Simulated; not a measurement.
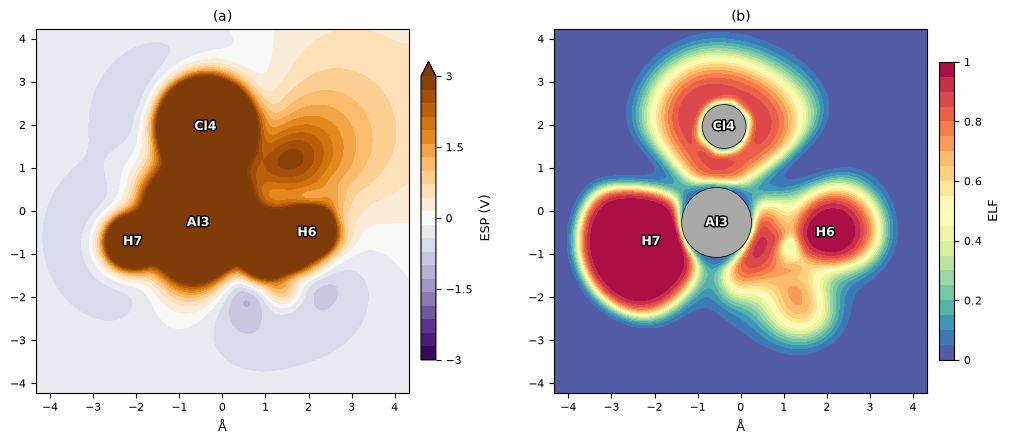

Figure 1: CH3AlClLi. (a) electrostatic potential; (b) electron localisation function on the plane of atoms Cl4, Al3 and H7. Grey discs cover the atomic cores in the ELF map.

Geometry: PBE0-D4/def2-TZVP.

Computed with RKS PBE0-D4/def2-TZVPP.

The calculation's input:

```
crystal:
  periodic: [false, false, false]
  atoms:
    - {symbol: Li, position_ang: [-0.879034, 0.702119, -1.387872]}
    - {symbol: C, position_ang: [-0.413559, 0.706967, 0.585992]}
    - {symbol: Al, position_ang: [0.752373, -0.661753, 0.150202]}
    - {symbol: Cl, position_ang: [-0.066480, -1.458304, -1.771626]}
    - {symbol: H, position_ang: [-0.144830, 1.439287, 1.344212]}
    - {symbol: H, position_ang: [-1.477533, 0.443354, 0.690272]}
    - {symbol: H, position_ang: [2.229063, -1.171673, 0.388819]}
basis:
  gaussian: {orbitals: def2-TZVPP}
hamiltonian: {xc: pbe0, dispersion: d4}
output: {orbitals: {seedname: orbitals}}
```

Launched as:

```sh
dft run in.yaml --threads 2 --pin off --events-out ev --progress --plain --max-ram 4352MiB
```

> Read the bonding off the picture.

The plane passes through Al, Cl and H nuclei.
Al–Cl (2.24 Å): the ELF peaks at about 0.85 in the valence shell of Cl, 0.9 Å from its nucleus, and is about 0.80 at the midpoint.
Al–H (1.58 Å): the ELF climbs to about 1 towards the hydrogen.
Outside the dense part of the molecule the potential is most negative (−1.0 V) near H5, which lies off the plane.

Run time: the PBE0-D4/def2-TZVPP run behind this (7 atoms in its input) needed 2.4 s (wall time) on 2 threads of Arm Neoverse V2. The host was shared with other jobs. The program was a development build.
